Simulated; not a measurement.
**ZrNH3Cl2F2: molecular dynamics (part 1 of 4)**

ZrNH3Cl2F2, computed with RKS BHLYP-D4/def2-SVP.

It belongs to a series of runs on one base structure; here: dynamics from the highest image of the converged band.

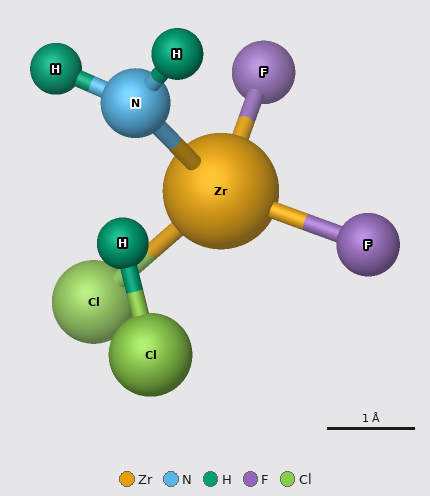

The structure as given in the input (ball-and-stick view, seen at an oblique angle). Sticks mark near contacts. Bond lengths as drawn: Cl–H 1.33 Å, Cl–Zr 2.36 Å, F–Zr 1.89 Å, H–N 1.01 Å and N–Zr 2.07 Å.

### Input
```yaml
crystal:
  periodic: [false, false, false]
  atoms:
    - { symbol: Zr, position_ang: [0.023333, -0.112475, 0.153659] }
    - { symbol: "N", position_ang: [-0.027527, -0.092826, 2.223955] }
    - { symbol: H, position_ang: [-0.893836, -0.194342, 2.740184] }
    - { symbol: H, position_ang: [0.599313, 0.476826, 2.780429] }
    - { symbol: F, position_ang: [1.774199, 0.109165, -0.533731] }
    - { symbol: F, position_ang: [-0.745254, 1.550056, -0.311435] }
    - { symbol: Cl, position_ang: [-1.532903, -1.635634, -0.762289] }
    - { symbol: Cl, position_ang: [1.351403, -2.601417, 1.291385] }
    - { symbol: H, position_ang: [0.800773, -1.698152, 2.099844] }
basis:
  gaussian: { orbitals: def2-SVP }
hamiltonian:
  xc: { name: BHLYP }
  dispersion: d4
md:
  timestep: 0.5
  n_steps: 200
  ensemble: nve
  temperature: 100.0
  initial_velocities: maxwell_boltzmann
  seed: 11264
```

Run on 4 threads of Arm Neoverse V2, 24 GiB of memory available, shared host.

Launched with:
```bash
dft run input.yaml --threads 4 --pin off --max-ram 5120MiB --backend cpu --events-out ev --progress --plain --runs-dir out
```

### Log
```
Engine: dft, aarch64-unknown-linux-gnu
Functional definition: BHLYP
  parameter a = 0.5
  exchange = (1 - a)*b88_x + a*exact_x
  correlation = lyp_c
1293 factors; integrals over basis functions are off by at most 5.1e-4 eV
mean field evaluation 1: about -33279.5096 eV, gradient 6.6e1 eV
mean field evaluation 2: about -33268.6130 eV, gradient 1.0e2 eV
mean field evaluation 4: about -33287.6917 eV, gradient 3.4e0 eV
mean field evaluation 8: about -33287.8125 eV, gradient 1.1e-1 eV
mean field evaluation 16: about -33287.8125 eV, gradient 8.7e-5 eV
mean field -33287.81250732 eV, -1223.3045463542 hartree, gradient 8.7e-5 eV, S^2 0.000000; 0 other end points of the search recorded, 0 dependent functions left out
the calculation of the forces begins
reference -33287.81274083 eV, -1223.3045549358 hartree; 37, 37 occupied and 87, 87 virtual orbitals, 1293 factors
md step     0: t =     0.00 fs  T =   100.0 K  F+E_penalty+E_count = -33288.17567941 eV  E_kin = 0.090482 eV  conserved = -33288.08519741 eV  (28 SCF iters)
these checks for a lower state are left out or cut short: starts, cluster_reference, orbital_swaps, neighbouring_geometries, increment
1293 factors; integrals over basis functions are off by at most 5.1e-4 eV
mean field -33287.81146756 eV, -1223.3045081438 hartree, gradient 1.2e-5 eV, S^2 0.000000; 0 other end points of the search recorded, 0 dependent functions left out
the calculation of the forces begins
reference -33287.81170106 eV, -1223.3045167250 hartree; 37, 37 occupied and 87, 87 virtual orbitals, 1293 factors
md step     1: t =     0.50 fs  T =    99.0 K  F+E_penalty+E_count = -33288.17479103 eV  E_kin = 0.089615 eV  conserved = -33288.08517583 eV  (27 SCF iters, 3 dispersion substeps)
[... from here on the SCF iterations and repeated set-up lines of each step are left out, up to the last step ...]
md step     2: t =     1.00 fs  T =    96.2 K  F+E_penalty+E_count = -33288.17219641 eV  E_kin = 0.087081 eV  conserved = -33288.08511572 eV  (27 SCF iters, 3 dispersion substeps)
md step     3: t =     1.50 fs  T =    92.6 K  F+E_penalty+E_count = -33288.16883070 eV  E_kin = 0.083787 eV  conserved = -33288.08504370 eV  (27 SCF iters, 3 dispersion substeps)
md step     4: t =     2.00 fs  T =    89.3 K  F+E_penalty+E_count = -33288.16581018 eV  E_kin = 0.080816 eV  conserved = -33288.08499369 eV  (27 SCF iters, 3 dispersion substeps)
md step     5: t =     2.50 fs  T =    87.2 K  F+E_penalty+E_count = -33288.16391058 eV  E_kin = 0.078922 eV  conserved = -33288.08498892 eV  (27 SCF iters, 3 dispersion substeps)
md step     6: t =     3.00 fs  T =    86.4 K  F+E_penalty+E_count = -33288.16321145 eV  E_kin = 0.078183 eV  conserved = -33288.08502799 eV  (27 SCF iters, 3 dispersion substeps)
md step     7: t =     3.50 fs  T =    86.2 K  F+E_penalty+E_count = -33288.16311297 eV  E_kin = 0.078026 eV  conserved = -33288.08508724 eV  (26 SCF iters, 3 dispersion substeps)
md step     8: t =     4.00 fs  T =    85.7 K  F+E_penalty+E_count = -33288.16270244 eV  E_kin = 0.077568 eV  conserved = -33288.08513399 eV  (26 SCF iters, 3 dispersion substeps)
md step     9: t =     4.50 fs  T =    84.1 K  F+E_penalty+E_count = -33288.16125132 eV  E_kin = 0.076105 eV  conserved = -33288.08514597 eV  (27 SCF iters, 3 dispersion substeps)
md step    10: t =     5.00 fs  T =    81.2 K  F+E_penalty+E_count = -33288.15856590 eV  E_kin = 0.073446 eV  conserved = -33288.08511961 eV  (26 SCF iters, 3 dispersion substeps)
md step    11: t =     5.50 fs  T =    77.3 K  F+E_penalty+E_count = -33288.15504657 eV  E_kin = 0.069977 eV  conserved = -33288.08506926 eV  (27 SCF iters, 3 dispersion substeps)
md step    12: t =     6.00 fs  T =    73.4 K  F+E_penalty+E_count = -33288.15147297 eV  E_kin = 0.066455 eV  conserved = -33288.08501762 eV  (27 SCF iters, 3 dispersion substeps)
md step    13: t =     6.50 fs  T =    70.4 K  F+E_penalty+E_count = -33288.14865182 eV  E_kin = 0.063666 eV  conserved = -33288.08498579 eV  (27 SCF iters, 3 dispersion substeps)
md step    14: t =     7.00 fs  T =    68.6 K  F+E_penalty+E_count = -33288.14708339 eV  E_kin = 0.062097 eV  conserved = -33288.08498608 eV  (27 SCF iters, 3 dispersion substeps)
md step    15: t =     7.50 fs  T =    68.2 K  F+E_penalty+E_count = -33288.14676487 eV  E_kin = 0.061746 eV  conserved = -33288.08501856 eV  (28 SCF iters, 3 dispersion substeps)
md step    16: t =     8.00 fs  T =    68.7 K  F+E_penalty+E_count = -33288.14718889 eV  E_kin = 0.062118 eV  conserved = -33288.08507108 eV  (27 SCF iters, 3 dispersion substeps)
md step    17: t =     8.50 fs  T =    69.0 K  F+E_penalty+E_count = -33288.14753632 eV  E_kin = 0.062413 eV  conserved = -33288.08512283 eV  (28 SCF iters, 3 dispersion substeps)
md step    18: t =     9.00 fs  T =    68.4 K  F+E_penalty+E_count = -33288.14700496 eV  E_kin = 0.061854 eV  conserved = -33288.08515124 eV  (28 SCF iters, 3 dispersion substeps)
md step    19: t =     9.50 fs  T =    66.3 K  F+E_penalty+E_count = -33288.14516199 eV  E_kin = 0.060021 eV  conserved = -33288.08514134 eV  (27 SCF iters, 3 dispersion substeps)
md step    20: t =    10.00 fs  T =    63.1 K  F+E_penalty+E_count = -33288.14217164 eV  E_kin = 0.057077 eV  conserved = -33288.08509454 eV  (30 SCF iters, 3 dispersion substeps)
md step    21: t =    10.50 fs  T =    59.4 K  F+E_penalty+E_count = -33288.13876547 eV  E_kin = 0.053734 eV  conserved = -33288.08503136 eV  (27 SCF iters, 3 dispersion substeps)
md step    22: t =    11.00 fs  T =    56.3 K  F+E_penalty+E_count = -33288.13592048 eV  E_kin = 0.050937 eV  conserved = -33288.08498352 eV  (27 SCF iters, 3 dispersion substeps)
md step    23: t =    11.50 fs  T =    54.6 K  F+E_penalty+E_count = -33288.13437213 eV  E_kin = 0.049395 eV  conserved = -33288.08497704 eV  (27 SCF iters, 3 dispersion substeps)
md step    24: t =    12.00 fs  T =    54.4 K  F+E_penalty+E_count = -33288.13421814 eV  E_kin = 0.049202 eV  conserved = -33288.08501648 eV  (27 SCF iters, 3 dispersion substeps)
md step    25: t =    12.50 fs  T =    55.0 K  F+E_penalty+E_count = -33288.13485001 eV  E_kin = 0.049769 eV  conserved = -33288.08508149 eV  (27 SCF iters, 3 dispersion substeps)
md step    26: t =    13.00 fs  T =    55.4 K  F+E_penalty+E_count = -33288.13526191 eV  E_kin = 0.050123 eV  conserved = -33288.08513881 eV  (27 SCF iters, 3 dispersion substeps)
md step    27: t =    13.50 fs  T =    54.6 K  F+E_penalty+E_count = -33288.13455932 eV  E_kin = 0.049399 eV  conserved = -33288.08516077 eV  (27 SCF iters, 3 dispersion substeps)
md step    28: t =    14.00 fs  T =    52.2 K  F+E_penalty+E_count = -33288.13238836 eV  E_kin = 0.047250 eV  conserved = -33288.08513821 eV  (27 SCF iters, 3 dispersion substeps)
md step    29: t =    14.50 fs  T =    48.6 K  F+E_penalty+E_count = -33288.12908536 eV  E_kin = 0.044003 eV  conserved = -33288.08508195 eV  (27 SCF iters, 3 dispersion substeps)
md step    30: t =    15.00 fs  T =    44.8 K  F+E_penalty+E_count = -33288.12551668 eV  E_kin = 0.040501 eV  conserved = -33288.08501523 eV  (27 SCF iters, 3 dispersion substeps)
md step    31: t =    15.50 fs  T =    41.7 K  F+E_penalty+E_count = -33288.12271951 eV  E_kin = 0.037756 eV  conserved = -33288.08496322 eV  (27 SCF iters, 3 dispersion substeps)
md step    32: t =    16.00 fs  T =    40.4 K  F+E_penalty+E_count = -33288.12150675 eV  E_kin = 0.036563 eV  conserved = -33288.08494412 eV  (28 SCF iters, 3 dispersion substeps)
md step    33: t =    16.50 fs  T =    41.1 K  F+E_penalty+E_count = -33288.12217801 eV  E_kin = 0.037214 eV  conserved = -33288.08496397 eV  (27 SCF iters, 3 dispersion substeps)
md step    34: t =    17.00 fs  T =    43.6 K  F+E_penalty+E_count = -33288.12442347 eV  E_kin = 0.039408 eV  conserved = -33288.08501507 eV  (27 SCF iters, 3 dispersion substeps)
md step    35: t =    17.50 fs  T =    46.8 K  F+E_penalty+E_count = -33288.12744606 eV  E_kin = 0.042368 eV  conserved = -33288.08507819 eV  (27 SCF iters, 3 dispersion substeps)
md step    36: t =    18.00 fs  T =    49.9 K  F+E_penalty+E_count = -33288.13026635 eV  E_kin = 0.045138 eV  conserved = -33288.08512843 eV  (27 SCF iters, 3 dispersion substeps)
md step    37: t =    18.50 fs  T =    51.9 K  F+E_penalty+E_count = -33288.13211228 eV  E_kin = 0.046968 eV  conserved = -33288.08514458 eV  (27 SCF iters, 3 dispersion substeps)
md step    38: t =    19.00 fs  T =    52.6 K  F+E_penalty+E_count = -33288.13274500 eV  E_kin = 0.047626 eV  conserved = -33288.08511946 eV  (28 SCF iters, 3 dispersion substeps)
md step    39: t =    19.50 fs  T =    52.5 K  F+E_penalty+E_count = -33288.13256244 eV  E_kin = 0.047497 eV  conserved = -33288.08506592 eV  (26 SCF iters, 3 dispersion substeps)
md step    40: t =    20.00 fs  T =    52.4 K  F+E_penalty+E_count = -33288.13239499 eV  E_kin = 0.047382 eV  conserved = -33288.08501271 eV  (27 SCF iters, 3 dispersion substeps)
md step    41: t =    20.50 fs  T =    53.1 K  F+E_penalty+E_count = -33288.13306183 eV  E_kin = 0.048072 eV  conserved = -33288.08498983 eV  (27 SCF iters, 3 dispersion substeps)
md step    42: t =    21.00 fs  T =    55.2 K  F+E_penalty+E_count = -33288.13491404 eV  E_kin = 0.049903 eV  conserved = -33288.08501090 eV  (27 SCF iters, 3 dispersion substeps)
md step    43: t =    21.50 fs  T =    58.1 K  F+E_penalty+E_count = -33288.13762869 eV  E_kin = 0.052564 eV  conserved = -33288.08506486 eV  (30 SCF iters, 3 dispersion substeps)
md step    44: t =    22.00 fs  T =    61.1 K  F+E_penalty+E_count = -33288.14037656 eV  E_kin = 0.055253 eV  conserved = -33288.08512323 eV  (26 SCF iters, 3 dispersion substeps)
md step    45: t =    22.50 fs  T =    63.1 K  F+E_penalty+E_count = -33288.14225581 eV  E_kin = 0.057099 eV  conserved = -33288.08515718 eV  (27 SCF iters, 3 dispersion substeps)
md step    46: t =    23.00 fs  T =    63.6 K  F+E_penalty+E_count = -33288.14273655 eV  E_kin = 0.057584 eV  conserved = -33288.08515228 eV  (27 SCF iters, 3 dispersion substeps)
md step    47: t =    23.50 fs  T =    62.7 K  F+E_penalty+E_count = -33288.14188936 eV  E_kin = 0.056776 eV  conserved = -33288.08511311 eV  (27 SCF iters, 3 dispersion substeps)
md step    48: t =    24.00 fs  T =    61.1 K  F+E_penalty+E_count = -33288.14032099 eV  E_kin = 0.055263 eV  conserved = -33288.08505818 eV  (28 SCF iters, 3 dispersion substeps)
md step    49: t =    24.50 fs  T =    59.5 K  F+E_penalty+E_count = -33288.13888976 eV  E_kin = 0.053879 eV  conserved = -33288.08501040 eV  (28 SCF iters, 3 dispersion substeps)
md step    50: t =    25.00 fs  T =    59.0 K  F+E_penalty+E_count = -33288.13834611 eV  E_kin = 0.053358 eV  conserved = -33288.08498821 eV  (28 SCF iters, 3 dispersion substeps)
md step    51: t =    25.50 fs  T =    59.7 K  F+E_penalty+E_count = -33288.13903946 eV  E_kin = 0.054040 eV  conserved = -33288.08499993 eV  (28 SCF iters, 3 dispersion substeps)
md step    52: t =    26.00 fs  T =    61.6 K  F+E_penalty+E_count = -33288.14078581 eV  E_kin = 0.055744 eV  conserved = -33288.08504132 eV  (28 SCF iters, 3 dispersion substeps)
md step    53: t =    26.50 fs  T =    63.9 K  F+E_penalty+E_count = -33288.14293561 eV  E_kin = 0.057839 eV  conserved = -33288.08509663 eV  (28 SCF iters, 3 dispersion substeps)
md step    54: t =    27.00 fs  T =    65.7 K  F+E_penalty+E_count = -33288.14462497 eV  E_kin = 0.059482 eV  conserved = -33288.08514304 eV  (28 SCF iters, 3 dispersion substeps)
md step    55: t =    27.50 fs  T =    66.3 K  F+E_penalty+E_count = -33288.14513520 eV  E_kin = 0.059976 eV  conserved = -33288.08515880 eV  (27 SCF iters, 3 dispersion substeps)
md step    56: t =    28.00 fs  T =    65.3 K  F+E_penalty+E_count = -33288.14423055 eV  E_kin = 0.059097 eV  conserved = -33288.08513319 eV  (28 SCF iters, 3 dispersion substeps)
md step    57: t =    28.50 fs  T =    63.3 K  F+E_penalty+E_count = -33288.14231679 eV  E_kin = 0.057242 eV  conserved = -33288.08507445 eV  (27 SCF iters, 3 dispersion substeps)
md step    58: t =    29.00 fs  T =    61.1 K  F+E_penalty+E_count = -33288.14030526 eV  E_kin = 0.055296 eV  conserved = -33288.08500953 eV  (28 SCF iters, 3 dispersion substeps)
md step    59: t =    29.50 fs  T =    59.9 K  F+E_penalty+E_count = -33288.13919698 eV  E_kin = 0.054225 eV  conserved = -33288.08497186 eV  (28 SCF iters, 3 dispersion substeps)
md step    60: t =    30.00 fs  T =    60.3 K  F+E_penalty+E_count = -33288.13957331 eV  E_kin = 0.054591 eV  conserved = -33288.08498209 eV  (26 SCF iters, 3 dispersion substeps)
md step    61: t =    30.50 fs  T =    62.2 K  F+E_penalty+E_count = -33288.14127402 eV  E_kin = 0.056237 eV  conserved = -33288.08503699 eV  (26 SCF iters, 3 dispersion substeps)
md step    62: t =    31.00 fs  T =    64.5 K  F+E_penalty+E_count = -33288.14345029 eV  E_kin = 0.058340 eV  conserved = -33288.08511006 eV  (27 SCF iters, 3 dispersion substeps)
md step    63: t =    31.50 fs  T =    66.1 K  F+E_penalty+E_count = -33288.14496768 eV  E_kin = 0.059800 eV  conserved = -33288.08516759 eV  (27 SCF iters, 3 dispersion substeps)
md step    64: t =    32.00 fs  T =    66.0 K  F+E_penalty+E_count = -33288.14492558 eV  E_kin = 0.059740 eV  conserved = -33288.08518602 eV  (27 SCF iters, 3 dispersion substeps)
md step    65: t =    32.50 fs  T =    64.0 K  F+E_penalty+E_count = -33288.14302532 eV  E_kin = 0.057864 eV  conserved = -33288.08516144 eV  (30 SCF iters, 3 dispersion substeps)
md step    66: t =    33.00 fs  T =    60.3 K  F+E_penalty+E_count = -33288.13963865 eV  E_kin = 0.054531 eV  conserved = -33288.08510809 eV  (27 SCF iters, 3 dispersion substeps)
md step    67: t =    33.50 fs  T =    55.9 K  F+E_penalty+E_count = -33288.13559492 eV  E_kin = 0.050546 eV  conserved = -33288.08504885 eV  (27 SCF iters, 3 dispersion substeps)
md step    68: t =    34.00 fs  T =    51.7 K  F+E_penalty+E_count = -33288.13181986 eV  E_kin = 0.046813 eV  conserved = -33288.08500655 eV  (27 SCF iters, 3 dispersion substeps)
md step    69: t =    34.50 fs  T =    48.6 K  F+E_penalty+E_count = -33288.12897738 eV  E_kin = 0.043982 eV  conserved = -33288.08499564 eV  (27 SCF iters, 3 dispersion substeps)
md step    70: t =    35.00 fs  T =    46.7 K  F+E_penalty+E_count = -33288.12723967 eV  E_kin = 0.042221 eV  conserved = -33288.08501832 eV  (26 SCF iters, 3 dispersion substeps)
md step    71: t =    35.50 fs  T =    45.5 K  F+E_penalty+E_count = -33288.12625303 eV  E_kin = 0.041189 eV  conserved = -33288.08506385 eV  (27 SCF iters, 3 dispersion substeps)
md step    72: t =    36.00 fs  T =    44.4 K  F+E_penalty+E_count = -33288.12530964 eV  E_kin = 0.040198 eV  conserved = -33288.08511158 eV  (27 SCF iters, 3 dispersion substeps)
md step    73: t =    36.50 fs  T =    42.6 K  F+E_penalty+E_count = -33288.12367435 eV  E_kin = 0.038536 eV  conserved = -33288.08513794 eV  (28 SCF iters, 3 dispersion substeps)
md step    74: t =    37.00 fs  T =    39.6 K  F+E_penalty+E_count = -33288.12095203 eV  E_kin = 0.035825 eV  conserved = -33288.08512654 eV  (27 SCF iters, 3 dispersion substeps)
md step    75: t =    37.50 fs  T =    35.7 K  F+E_penalty+E_count = -33288.11733583 eV  E_kin = 0.032258 eV  conserved = -33288.08507794 eV  (28 SCF iters, 3 dispersion substeps)
md step    76: t =    38.00 fs  T =    31.6 K  F+E_penalty+E_count = -33288.11358997 eV  E_kin = 0.028577 eV  conserved = -33288.08501275 eV  (27 SCF iters, 3 dispersion substeps)
md step    77: t =    38.50 fs  T =    28.5 K  F+E_penalty+E_count = -33288.11072611 eV  E_kin = 0.025763 eV  conserved = -33288.08496333 eV  (26 SCF iters, 3 dispersion substeps)
md step    78: t =    39.00 fs  T =    27.1 K  F+E_penalty+E_count = -33288.10950596 eV  E_kin = 0.024550 eV  conserved = -33288.08495631 eV  (26 SCF iters, 3 dispersion substeps)
md step    79: t =    39.50 fs  T =    27.7 K  F+E_penalty+E_count = -33288.11003599 eV  E_kin = 0.025040 eV  conserved = -33288.08499648 eV  (26 SCF iters, 3 dispersion substeps)
md step    80: t =    40.00 fs  T =    29.4 K  F+E_penalty+E_count = -33288.11169439 eV  E_kin = 0.026631 eV  conserved = -33288.08506388 eV  (26 SCF iters, 3 dispersion substeps)
md step    81: t =    40.50 fs  T =    31.3 K  F+E_penalty+E_count = -33288.11343444 eV  E_kin = 0.028309 eV  conserved = -33288.08512576 eV  (26 SCF iters, 3 dispersion substeps)
md step    82: t =    41.00 fs  T =    32.2 K  F+E_penalty+E_count = -33288.11428502 eV  E_kin = 0.029130 eV  conserved = -33288.08515514 eV  (26 SCF iters, 3 dispersion substeps)
md step    83: t =    41.50 fs  T =    31.6 K  F+E_penalty+E_count = -33288.11377399 eV  E_kin = 0.028632 eV  conserved = -33288.08514219 eV  (26 SCF iters, 3 dispersion substeps)
md step    84: t =    42.00 fs  T =    29.8 K  F+E_penalty+E_count = -33288.11208705 eV  E_kin = 0.026991 eV  conserved = -33288.08509613 eV  (27 SCF iters, 3 dispersion substeps)
md step    85: t =    42.50 fs  T =    27.5 K  F+E_penalty+E_count = -33288.10993184 eV  E_kin = 0.024894 eV  conserved = -33288.08503813 eV  (27 SCF iters, 3 dispersion substeps)
md step    86: t =    43.00 fs  T =    25.7 K  F+E_penalty+E_count = -33288.10820991 eV  E_kin = 0.023218 eV  conserved = -33288.08499174 eV  (27 SCF iters, 3 dispersion substeps)
md step    87: t =    43.50 fs  T =    25.1 K  F+E_penalty+E_count = -33288.10764615 eV  E_kin = 0.022672 eV  conserved = -33288.08497456 eV  (26 SCF iters, 3 dispersion substeps)
md step    88: t =    44.00 fs  T =    26.0 K  F+E_penalty+E_count = -33288.10850937 eV  E_kin = 0.023516 eV  conserved = -33288.08499300 eV  (30 SCF iters, 3 dispersion substeps)
md step    89: t =    44.50 fs  T =    28.1 K  F+E_penalty+E_count = -33288.11051090 eV  E_kin = 0.025471 eV  conserved = -33288.08504029 eV  (26 SCF iters, 3 dispersion substeps)
md step    90: t =    45.00 fs  T =    30.7 K  F+E_penalty+E_count = -33288.11291298 eV  E_kin = 0.027815 eV  conserved = -33288.08509816 eV  (26 SCF iters, 3 dispersion substeps)
md step    91: t =    45.50 fs  T =    32.8 K  F+E_penalty+E_count = -33288.11481894 eV  E_kin = 0.029677 eV  conserved = -33288.08514241 eV  (28 SCF iters, 3 dispersion substeps)
md step    92: t =    46.00 fs  T =    33.6 K  F+E_penalty+E_count = -33288.11555209 eV  E_kin = 0.030400 eV  conserved = -33288.08515228 eV  (28 SCF iters, 3 dispersion substeps)
md step    93: t =    46.50 fs  T =    33.0 K  F+E_penalty+E_count = -33288.11497495 eV  E_kin = 0.029854 eV  conserved = -33288.08512101 eV  (28 SCF iters, 3 dispersion substeps)
md step    94: t =    47.00 fs  T =    31.5 K  F+E_penalty+E_count = -33288.11358762 eV  E_kin = 0.028526 eV  conserved = -33288.08506133 eV  (28 SCF iters, 3 dispersion substeps)
md step    95: t =    47.50 fs  T =    30.2 K  F+E_penalty+E_count = -33288.11232090 eV  E_kin = 0.027319 eV  conserved = -33288.08500231 eV  (28 SCF iters, 3 dispersion substeps)
md step    96: t =    48.00 fs  T =    30.0 K  F+E_penalty+E_count = -33288.11208951 eV  E_kin = 0.027116 eV  conserved = -33288.08497400 eV  (28 SCF iters, 3 dispersion substeps)
md step    97: t =    48.50 fs  T =    31.3 K  F+E_penalty+E_count = -33288.11333280 eV  E_kin = 0.028343 eV  conserved = -33288.08499029 eV  (26 SCF iters, 3 dispersion substeps)
md step    98: t =    49.00 fs  T =    34.0 K  F+E_penalty+E_count = -33288.11580186 eV  E_kin = 0.030761 eV  conserved = -33288.08504110 eV  (27 SCF iters, 3 dispersion substeps)
md step    99: t =    49.50 fs  T =    37.1 K  F+E_penalty+E_count = -33288.11871186 eV  E_kin = 0.033613 eV  conserved = -33288.08509921 eV  (27 SCF iters, 3 dispersion substeps)
md step   100: t =    50.00 fs  T =    39.8 K  F+E_penalty+E_count = -33288.12115807 eV  E_kin = 0.036022 eV  conserved = -33288.08513636 eV  (28 SCF iters, 3 dispersion substeps)
```

Timing: the BHLYP-D4/def2-SVP dynamics run behind this (9 atoms in its input) took 7.5 min of wall time on 4 threads of Arm Neoverse V2. The machine was shared with other jobs. The program was a development build.
